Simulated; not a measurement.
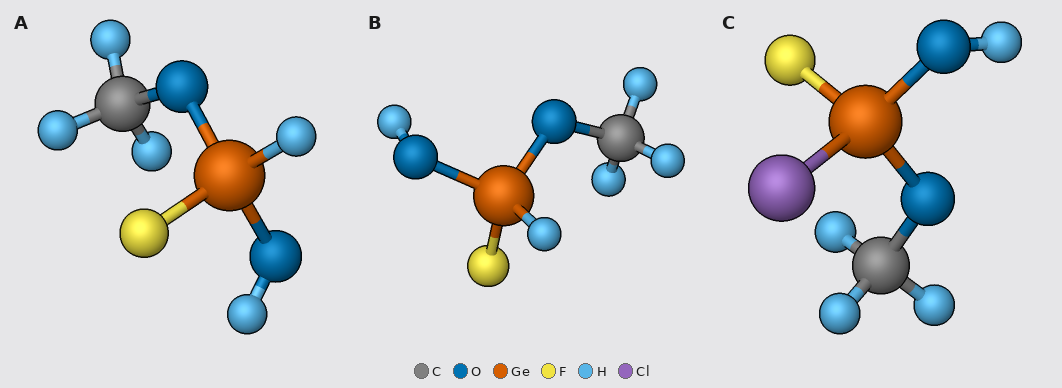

```sh
dft run in.yaml --threads 2 --pin off --events-out ev --progress --plain --max-ram 32768MiB --backend cpu
```

```yaml
crystal:
  periodic: [false, false, false]
  atoms:
    - {symbol: C, position_ang: [-0.200680, -1.631856, 0.119078]}
    - {symbol: O, position_ang: [-0.057140, -0.451786, -0.648445]}
    - {symbol: Ge, position_ang: [0.400225, 1.059487, 0.114515]}
    - {symbol: O, position_ang: [0.115705, 2.325970, -1.053432]}
    - {symbol: F, position_ang: [-0.674259, 1.250443, 1.463725]}
    - {symbol: H, position_ang: [-0.935800, -1.507853, 0.920210]}
    - {symbol: H, position_ang: [-0.544541, -2.420488, -0.552320]}
    - {symbol: H, position_ang: [0.751733, -1.948820, 0.560404]}
    - {symbol: H, position_ang: [1.825809, 1.146112, 0.646855]}
    - {symbol: H, position_ang: [-0.681052, 2.178783, -1.570590]}
basis:
  gaussian: {orbitals: def2-TZVPP}
hamiltonian: {xc: {name: wB97X-V}}
output: {orbitals: {seedname: orbitals}}
```

### Which panel shows the molecule in this file?

B. The file holds CH5FGeO2, `C[O][Ge@@H]([OH])[F]`.

Run times: 3 timed runs behind this (inputs of 10 atoms) took 9.5 to 46 s of wall time each, on 2 threads of AMD EPYC 7R13, plus one NVIDIA H100 GPU for 2 of the runs. For example: wB97X-V/def2-TZVPP single point, 9.5 s on 2 threads. The hosts and some GPUs were shared, so the times are rough. The program was a development build.
